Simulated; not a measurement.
## antimonene under In2Se2, AB: gap against displacement field D/eps0, fitted and tested on a withheld row

System: antimonene under In2Se2, AB, 2 Sb, 2 Se and 2 In in the cell. Cell as run: a = 4.050, b = 4.050, c = 49.860 Å, angles 90.0, 90.0, 120.0°, 6 atoms. From the study “The stack of antimonene under In2Se2, shifted by a third of the diagonal between two gates”.

Method: plane-wave DFT, PBE-D3(BJ), built-in PAW; response to a displacement field between two gates. Spin-orbit coupling is left out, which matters for the bands of elements this heavy.

The smaller of the gaps on the path and on the k-mesh, counted as 0 under 0.03 eV.

The table, with one value held back:

| displacement field D/eps0 (V/nm) | gap (eV) |
| --- | --- |
| 0 | 0.6019 |
| 0.54285 | 0.6252 |
| 1.0857 | ? |
| 2.1714 | 0.6968 |
| 4.3428 | 0.7949 |

Q: Choose a law, fit it, and give the withheld gap (displacement field D/eps0 = 1.0857 V/nm).

**Law.** A field shifts band edges to first order where they sit on different layers and to second order through mixing, so the gap is fitted as a parabola in the field. In symbols, E_g = c0 + c1 D + c2 D², with gap in eV.

**Fit.** Least squares on 4 rows gives c0 = 0.60185, c1 = 0.04297 and c2 = 3.4188e-4.

| displacement field D/eps0 (V/nm) | computed | fit | computed − fit |
| --- | --- | --- | --- |
| 0 | 0.6019 | 0.60185 | 0.00005 |
| 0.54285 | 0.6252 | 0.62528 | -0.00008 |
| 2.1714 | 0.6968 | 0.69677 | 0.00003 |
| 4.3428 | 0.7949 | 0.79491 | -0.00001 |

The linear term is 0.043 eV per V/nm and the quadratic one 3.4e-4 eV per (V/nm)².

**Prediction.** At displacement field D/eps0 = 1.0857 V/nm the law predicts 0.64891 eV. The computed value is 0.6489 eV, within one unit of its last digit of the prediction. The row lies between fitted rows, so this is an interpolation.

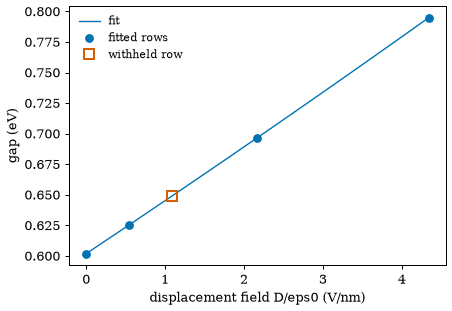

The rows, the fitted law and the withheld row.

Wall times in the study that this comes from, which may hold more runs than are used here (PBE-D3(BJ), InSbSe, 6 atoms, k-mesh 42×42×1, cutoff 420 eV), all on 8 threads of Arm Neoverse V2, shared host:

| run | runs | wall time |
| --- | --- | --- |
| SCF, bands and DOS | 3 | 2.8 min each |
| SCF and bands | 2 | 2.7 to 2.9 min each |

[Hosts, paths, dates, database ids (printed as entryN), source tags and the programs' standing remarks are cut or masked in the printed files.]

[Maps of the electrostatic potential energy from the program leave out the sawtooth potential of an applied field or a dipole correction, so their vacuum need not be flat; planar profiles and work functions include it.]
